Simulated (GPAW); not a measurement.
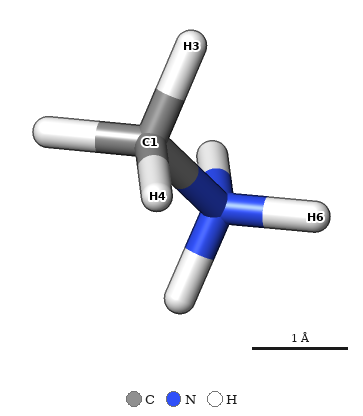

Figure 1. The structure as given in the input (stick view, seen at a tilt; atoms are numbered from 1 in the order of the input).

## CH₆N (charge +1): excited-state calculation

System: CH₆N, charge +1.
Method: TDDFT (RPBE)/dzp, scalar-relativistic datasets (GPAW 26.7.0).

The geometry comes from this level: UFF from SMILES. Figures and captions count atoms from 1; the log counts them from 0 in places.

**The input (run.py)**
```python
from ase import Atoms
from ase.io import write
from ase.units import Hartree
from gpaw import GPAW
from gpaw.lrtddft import LrTDDFT
from rdkit import Chem
from rdkit.Chem import AllChem

# Set up the molecule
rd = Chem.AddHs(Chem.MolFromSmiles("C[NH3+]"))
AllChem.EmbedMolecule(rd, randomSeed=955)
AllChem.UFFOptimizeMolecule(rd)
mol = Atoms([a.GetSymbol() for a in rd.GetAtoms()], positions=rd.GetConformer().GetPositions())
write("start.xyz", mol)
mol.center(vacuum=5.0)

# Calculator
calculator = GPAW(mode="lcao",
                  symmetry="off",
                  basis="dzp",
                  poissonsolver={"name": "fast"},
                  h=0.15,
                  legacy_gpaw=True,
                  xc="RPBE",
                  charge=1,
                  maxiter=80,
                  nbands="nao",
                  occupations={"name": "fermi-dirac", "width": 0.5},
                  txt="-")
mol.calc = calculator
mol.get_potential_energy()

# Linear-response TDDFT
lr = LrTDDFT(calculator, restrict={"jend": 12, "istart": 3}, txt="lr.txt")
lr.diagonalize()
energies = [x.get_energy() * Hartree for x in lr][:6]
strengths = [x.get_oscillator_strength()[0] for x in lr][:6]
for n, (e, f) in enumerate(zip(energies, strengths), 1):
    print(f'{n:3d} {e:8.3f} eV  f = {f:.4f}')
lr.analyse(range(4))
```

Hardware: 1 thread of Arm Neoverse V2, 24 GiB of memory available, shared host.

Launch command:
```bash
python run.py
```

**What the program printed**
```
___ ___ ___ _ _ _
 |   |   |_  | | | |
 | | | | | . | | | |
 |__ |  _|___|_____|  26.7.0
 |___|_|

units:  Angstrom and eV
cores:  1
OpenMP: False

Versions:
  Python: 3.12.14
  ASE:    3.29.0
  Numpy:  2.5.5
  Scipy:  1.18.1
  Libxc:  7.0.0

        _gpaw.cpython-312-aarch64-linux-gnu.so

Input parameters:
  basis: dzp
  charge: 1
  h: 0.15
  maxiter: 80
  mode: lcao
  nbands: nao
  occupations: {name: fermi-dirac,
                width: 0.5}
  poissonsolver: {name: fast}
  symmetry: off
  xc: RPBE

System changes: positions, numbers, cell, pbc, initial_charges, initial_magmoms

Initialize ...

species:
  C:
    name:    Carbon
    Z:       6.0
    valence: 4
    core:    2
    charge:  0.0  # [|e|]
    file:    C.RPBE.gz
    compensation charges:
      type: gauss
      rc: 0.20  # [Å]
      lmax: 2
    cutoffs:
      filter: 1.14  # [Å]
      core: 1.14  # [Å]
    projectors
    | kind |    occ | energy [eV] | rcut [Å] |
    |------|--------|-------------|----------|
    |   2s |  2.000 |     -13.815 |    0.635 |
    |   2p |  2.000 |      -5.254 |    0.635 |
    |    s |        |      13.396 |    0.635 |
    |    p |        |      21.957 |    0.635 |
    |    d |        |       0.000 |    0.635 |

    LCAO basis set for C:
      Name: dzp
      File: C.dzp.basis.gz
      Number of radial functions: 5
      Number of spherical harmonics: 13
        l=0, rc=5.5469 Bohr: 2s-sz confined orbital
        l=1, rc=6.6719 Bohr: 2p-sz confined orbital
        l=0, rc=3.0312 Bohr: 2s-dz split-valence wave
        l=1, rc=3.7500 Bohr: 2p-dz split-valence wave
        l=2, rc=6.6719 Bohr: d-type Gaussian polarization
      Number of RI-basis functions 0

  N:
    name:    Nitrogen
    Z:       7.0
    valence: 5
    core:    2
    charge:  0.0  # [|e|]
    file:    N.RPBE.gz
    compensation charges:
      type: gauss
      rc: 0.18  # [Å]
      lmax: 2
    cutoffs:
      filter: 1.11  # [Å]
      core: 0.96  # [Å]
    projectors
    | kind |    occ | energy [eV] | rcut [Å] |
    |------|--------|-------------|----------|
    |   2s |  2.000 |     -18.658 |    0.603 |
    |   2p |  3.000 |      -7.050 |    0.529 |
    |    s |        |       8.553 |    0.603 |
    |    p |        |      20.161 |    0.529 |
    |    d |        |       0.000 |    0.577 |

    LCAO basis set for N:
      Name: dzp
      File: N.dzp.basis.gz
      Number of radial functions: 5
      Number of spherical harmonics: 13
        l=0, rc=4.8594 Bohr: 2s-sz confined orbital
        l=1, rc=6.0625 Bohr: 2p-sz confined orbital
        l=0, rc=2.6094 Bohr: 2s-dz split-valence wave
        l=1, rc=3.2656 Bohr: 2p-dz split-valence wave
        l=2, rc=6.0625 Bohr: d-type Gaussian polarization
      Number of RI-basis functions 0

  H:
    name:    Hydrogen
    Z:       1.0
    valence: 1
    core:    0
    charge:  0.0  # [|e|]
    file:    H.RPBE.gz
    compensation charges:
      type: gauss
      rc: 0.15  # [Å]
      lmax: 2
    cutoffs:
      filter: 0.85  # [Å]
      core: 0.53  # [Å]
    projectors
    | kind |    occ | energy [eV] | rcut [Å] |
    |------|--------|-------------|----------|
    |   1s |  1.000 |      -6.572 |    0.476 |
    |    s |        |      20.639 |    0.476 |
    |    p |        |       0.000 |    0.476 |

    LCAO basis set for H:
      Name: dzp
      File: H.dzp.basis.gz
      Number of radial functions: 3
      Number of spherical harmonics: 5
        l=0, rc=6.4219 Bohr: 1s-sz confined orbital
        l=0, rc=3.6094 Bohr: 1s-dz split-valence wave
        l=1, rc=6.4219 Bohr: p-type Gaussian polarization
      Number of RI-basis functions 0

Reference energy: -2589.017762  # eV

Spin-paired calculation

Convergence criteria:
 Maximum [total energy] change in last 3 cyles: 0.0005 eV / valence electron
 Maximum integral of absolute [dens]ity change: 0.0001 electrons / valence electron
 Maximum integral of absolute [eigenst]ate change: 4e-08 eV^2 / valence electron
 Maximum number of scf [iter]ations: 80
 (Square brackets indicate name in SCF output, whereas a 'c' in
 the SCF output indicates the quantity has converged.)

Symmetries present (total): 1

  ( 1  0  0)
  ( 0  1  0)
  ( 0  0  1)

1 k-point (Gamma)
1 k-point in the irreducible part of the Brillouin zone
       k-points in crystal coordinates                weights
   0:     0.00000000    0.00000000    0.00000000          1/1

Wave functions: LCAO
  Diagonalizer: Serial LAPACK
  Atomic Correction: dense with blas
  Data-type: float

Occupation numbers: Fermi-Dirac:
  width: 0.5000  # eV

Eigensolver
   LCAO using direct dense diagonalizer

Densities:
  Coarse grid: 84*84*80 grid
  Fine grid: 168*168*160 grid
  Total Charge: 1.000000

Density mixing:
  Method: separate
  Backend: msr1
  Linear mixing parameter: 0.05
  old densities: 10
  Width of damping distribution: 1.1
  Damping of long wavelength oscillations: 1  # (no daming)

Hamiltonian:
  XC and Coulomb potentials evaluated on a 168*168*160 grid
  Using the RPBE Exchange-Correlation functional
  Interpolation: tri-quintic (5. degree polynomial)
  Poisson solver: FastPoissonSolver using
    Stencil: 6*3+1=19 point O(h^6) finite-difference Laplacian
    FFT axes: []
    FST axes: [np.int64(2), np.int64(0), np.int64(1)]

XC parameters: RPBE with 2 nearest neighbor stencil

Memory estimate:
  Process memory now: 633.64 MiB
  Calculator: 287.89 MiB
    Density: 199.14 MiB
      Arrays: 109.80 MiB
      Localized functions: 6.30 MiB
      Mixer: 83.04 MiB
    Hamiltonian: 72.32 MiB
      Arrays: 71.81 MiB
      XC: 0.00 MiB
      Poisson: 0.00 MiB
      vbar: 0.50 MiB
    Wavefunctions: 16.43 MiB
      C [qnM]: 0.02 MiB
      S, T [2 x qmm]: 0.05 MiB
      P [aqMi]: 0.00 MiB
      BasisFunctions: 16.35 MiB
      Eigensolver: 0.00 MiB

Total number of cores used: 1

Number of atoms: 8
Number of atomic orbitals: 56
Number of bands in calculation: 56
Number of valence electrons: 14
Bands to converge: occupied

... initialized

Initializing position-dependent things.

Density initialized from atomic densities
         .------------------------------.
        /|                              |
       / |                              |
      /  |                              |
     /   |                              |
    /    |                              |
   /     |                              |
  /      |                              |
 *       |                              |
 |       |                              |
 |       |        H     H               |
 |       |         C                    |
 |       |            H                 |
 |       |       H     H                |
 |       |                              |
 |       .------------------------------.
 |      /                              /
 |     /                              /
 |    /                              /
 |   /                              /
 |  /                              /
 | /                              /
 |/                              /
 *------------------------------*

Atomic positions and initial magnetic moments

Positions:
   0 C      5.549498    6.278052    6.055694    ( 0.0000,  0.0000,  0.0000)
   1 N      6.979859    6.017567    5.953008    ( 0.0000,  0.0000,  0.0000)
   2 H      5.183583    5.994395    7.066029    ( 0.0000,  0.0000,  0.0000)
   3 H      5.000000    5.685286    5.292927    ( 0.0000,  0.0000,  0.0000)
   4 H      5.347364    7.357993    5.888353    ( 0.0000,  0.0000,  0.0000)
   5 H      7.160261    5.000000    6.111724    ( 0.0000,  0.0000,  0.0000)
   6 H      7.314870    6.287236    5.000000    ( 0.0000,  0.0000,  0.0000)
   7 H      7.488172    6.579034    6.673807    ( 0.0000,  0.0000,  0.0000)

Unit cell:
           periodic     x           y           z      points  spacing
  1. axis:    no    12.488172    0.000000    0.000000    84     0.1487
  2. axis:    no     0.000000   12.357993    0.000000    84     0.1471
  3. axis:    no     0.000000    0.000000   12.066029    80     0.1508

  Lengths:  12.488172  12.357993  12.066029
  Angles:   90.000000  90.000000  90.000000

Effective grid spacing dv^(1/3) = 0.1489

iter:   1 00:00:05   -34.862460        c
iter:   2 00:00:06   -34.111558        c -0.57
iter:   3 00:00:07   -30.796755        c -0.61
iter:   4 00:00:08   -30.677460        c -1.14
iter:   5 00:00:10   -30.667147        c -1.62
iter:   6 00:00:11   -30.666406        c -2.39
iter:   7 00:00:12   -30.666393c       c -3.00
iter:   8 00:00:13   -30.666391c       c -3.39
iter:   9 00:00:15   -30.666391c       c -3.85
iter:  10 00:00:16   -30.666391c       c -4.70c

Converged after 10 iterations.

Dipole moment: (6.761975, 6.057069, 5.968405) |e|*Ang

Energy contributions relative to reference atoms: (reference = -2589.017762)

Kinetic:        +20.211424
Potential:      -25.751094
External:        +0.000000
XC:             -25.246047
Entropy (-ST):   -0.001864
Local:           +0.120258
SIC:             +0.000000
--------------------------
Free energy:    -30.667323
Extrapolated:   -30.666391

 Band  Eigenvalues  Occupancy
    0    -31.45623    2.00000
    1    -23.67690    2.00000
    2    -20.70586    2.00000
    3    -20.70508    2.00000
    4    -18.20732    2.00000
    5    -15.60704    1.99991
    6    -15.60668    1.99991
    7     -5.87192    0.00016
    8     -4.00311    0.00000
    9     -4.00193    0.00000
   10     -3.13257    0.00000
   11     -1.95135    0.00000
   12     -1.71452    0.00000
   13     -1.71409    0.00000
   14      2.08401    0.00000
   15      2.08480    0.00000
   16      2.60480    0.00000
   17      3.98221    0.00000
   18      3.98259    0.00000
   19      7.01054    0.00000
   20      8.17288    0.00000
   21      9.50125    0.00000
   22      9.50262    0.00000
   23     10.53870    0.00000
   24     10.53912    0.00000
   25     10.96279    0.00000
   26     10.96331    0.00000
   27     11.68387    0.00000
   28     18.84728    0.00000
   29     18.84785    0.00000
   30     18.87881    0.00000
   31     20.63296    0.00000
   32     22.18974    0.00000
   33     28.11588    0.00000
   34     28.37191    0.00000
   35     28.37344    0.00000
   36     29.18530    0.00000
   37     29.75663    0.00000
   38     29.75696    0.00000
   39     31.69446    0.00000
   40     31.69630    0.00000
   41     33.12191    0.00000
   42     33.35268    0.00000
   43     33.35350    0.00000
   44     38.60442    0.00000
   45     38.71418    0.00000
   46     38.71622    0.00000
   47     41.95066    0.00000
   48     43.81971    0.00000
   49     43.82015    0.00000
   50     44.70747    0.00000
   51     49.01827    0.00000
   52     49.06892    0.00000
   53     49.06988    0.00000
   54     54.32190    0.00000
   55     54.32418    0.00000

Fermi level: -10.57822

Gap: 9.735 eV
Transition (v -> c):
  (s=0, k=0, n=6, [0.00, 0.00, 0.00]) -> (s=0, k=0, n=7, [0.00, 0.00, 0.00])
No difference between direct/indirect transitions
Initializing position-dependent things.

         .------------------------------.
        /|                              |
       / |                              |
      /  |                              |
     /   |                              |
    /    |                              |
   /     |                              |
  /      |                              |
 *       |                              |
 |       |                              |
 |       |        H     H               |
 |       |         C                    |
 |       |            H                 |
 |       |       H     H                |
 |       |                              |
 |       .------------------------------.
 |      /                              /
 |     /                              /
 |    /                              /
 |   /                              /
 |  /                              /
 | /                              /
 |/                              /
 *------------------------------*

Atomic positions and initial magnetic moments

Positions:
   0 C      5.549498    6.278052    6.055694    ( 0.0000,  0.0000,  0.0000)
   1 N      6.979859    6.017567    5.953008    ( 0.0000,  0.0000,  0.0000)
   2 H      5.183583    5.994395    7.066029    ( 0.0000,  0.0000,  0.0000)
   3 H      5.000000    5.685286    5.292927    ( 0.0000,  0.0000,  0.0000)
   4 H      5.347364    7.357993    5.888353    ( 0.0000,  0.0000,  0.0000)
   5 H      7.160261    5.000000    6.111724    ( 0.0000,  0.0000,  0.0000)
   6 H      7.314870    6.287236    5.000000    ( 0.0000,  0.0000,  0.0000)
   7 H      7.488172    6.579034    6.673807    ( 0.0000,  0.0000,  0.0000)

Unit cell:
           periodic     x           y           z      points  spacing
  1. axis:    no    12.488172    0.000000    0.000000    84     0.1487
  2. axis:    no     0.000000   12.357993    0.000000    84     0.1471
  3. axis:    no     0.000000    0.000000   12.066029    80     0.1508

  Lengths:  12.488172  12.357993  12.066029
  Angles:   90.000000  90.000000  90.000000

Effective grid spacing dv^(1/3) = 0.1489

iter:   1 00:00:17   -30.666391        c      c
iter:   2 00:00:17   -30.666391        c      c
iter:   3 00:00:17   -30.666391c       c      c

Converged after 3 iterations.

Dipole moment: (6.761975, 6.057069, 5.968405) |e|*Ang

Energy contributions relative to reference atoms: (reference = -2589.017762)

Kinetic:        +20.211424
Potential:      -25.751094
External:        +0.000000
XC:             -25.246047
Entropy (-ST):   -0.001864
Local:           +0.120258
SIC:             +0.000000
--------------------------
Free energy:    -30.667323
Extrapolated:   -30.666391

 Band  Eigenvalues  Occupancy
    0    -31.45623    2.00000
    1    -23.67690    2.00000
    2    -20.70586    2.00000
    3    -20.70508    2.00000
    4    -18.20732    2.00000
    5    -15.60704    1.99991
    6    -15.60668    1.99991
    7     -5.87192    0.00016
    8     -4.00311    0.00000
    9     -4.00193    0.00000
   10     -3.13257    0.00000
   11     -1.95135    0.00000
   12     -1.71452    0.00000
   13     -1.71409    0.00000
   14      2.08401    0.00000
   15      2.08480    0.00000
   16      2.60480    0.00000
   17      3.98221    0.00000
   18      3.98259    0.00000
   19      7.01054    0.00000
   20      8.17288    0.00000
   21      9.50125    0.00000
   22      9.50262    0.00000
   23     10.53870    0.00000
   24     10.53912    0.00000
   25     10.96279    0.00000
   26     10.96331    0.00000
   27     11.68387    0.00000
   28     18.84728    0.00000
   29     18.84785    0.00000
   30     18.87881    0.00000
   31     20.63296    0.00000
   32     22.18974    0.00000
   33     28.11588    0.00000
   34     28.37191    0.00000
   35     28.37344    0.00000
   36     29.18530    0.00000
   37     29.75663    0.00000
   38     29.75696    0.00000
   39     31.69446    0.00000
   40     31.69630    0.00000
   41     33.12191    0.00000
   42     33.35268    0.00000
   43     33.35350    0.00000
   44     38.60442    0.00000
   45     38.71418    0.00000
   46     38.71622    0.00000
   47     41.95066    0.00000
   48     43.81971    0.00000
   49     43.82015    0.00000
   50     44.70747    0.00000
   51     49.01827    0.00000
   52     49.06892    0.00000
   53     49.06988    0.00000
   54     54.32190    0.00000
   55     54.32418    0.00000

Fermi level: -10.57822

Gap: 9.735 eV
Transition (v -> c):
  (s=0, k=0, n=6, [0.00, 0.00, 0.00]) -> (s=0, k=0, n=7, [0.00, 0.00, 0.00])
No difference between direct/indirect transitions
  1    9.825 eV  f = 0.0001
  2    9.829 eV  f = 0.0000
  3   11.603 eV  f = 0.0000
  4   11.734 eV  f = 0.0343
  5   11.738 eV  f = 0.0389
  6   11.991 eV  f = 0.1154
0: E=9.825 eV, f=7.0327e-05, (7.9997e-07,0.00019051,1.9671e-05)
  5->7 u 0.997
  rest=0.00321
1: E=9.829 eV, f=1.049e-06, (2.12e-07,1.0865e-06,1.8486e-06)
  6->7 u 0.997
  rest=0.00262
2: E=11.603 eV, f=3.9667e-07, (3.0429e-08,4.5814e-07,7.0144e-07)
  5->8 u 0.503
  6->9 u 0.496
  rest=0.000618
3: E=11.734 eV, f=0.034344, (0.0016795,0.09525,0.0061025)
  5->8 u 0.226
  5->9 u 0.287
  6->8 u 0.244
  6->9 u 0.229
  rest=0.0138
```

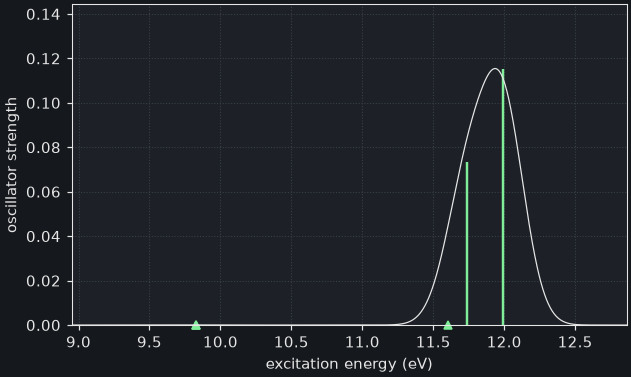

Figure 2. Computed excitations as sticks (degenerate states added up, dark ones marked on the axis), with a Gaussian envelope of 0.35 eV full width at half maximum, scaled to the tallest. Of the 6 states the lowest lies at 9.83 eV (f = 0.000); the strongest line is at 11.99 eV, or 103 nm (f = 0.115).

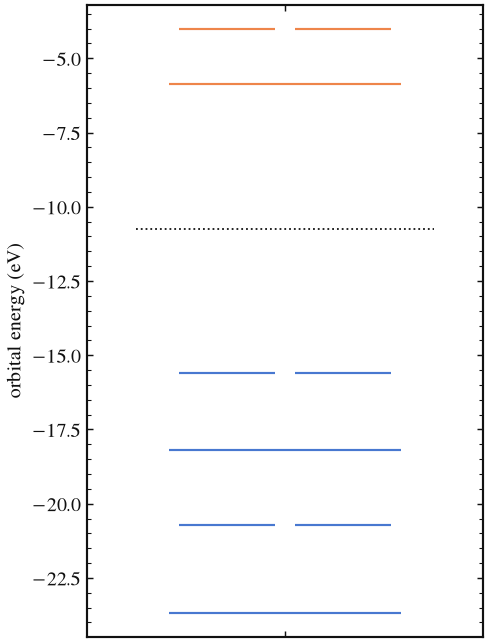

Figure 3. Orbital energies near the frontier; the dotted line parts filled from empty levels, and levels within 0.02 eV of each other stand side by side. Highest filled −15.61 eV, lowest empty −5.87 eV, 9.74 eV apart.

**Summary**

| quantity | value |
| --- | --- |
| outcome | converged |
| energy relative to the program's reference atoms | −30.6664 eV |
| basis functions | 56 |
| HOMO | −15.61 eV |
| LUMO | −5.87 eV |
| lowest excitation | 9.83 eV |
| wall time | 1.8 min |
| peak memory | 1.2 GiB |

Settings chosen away from the usual ones: h set to 0.15 (from 0.2); smear set to fermi-dirac; width set to 0.5.
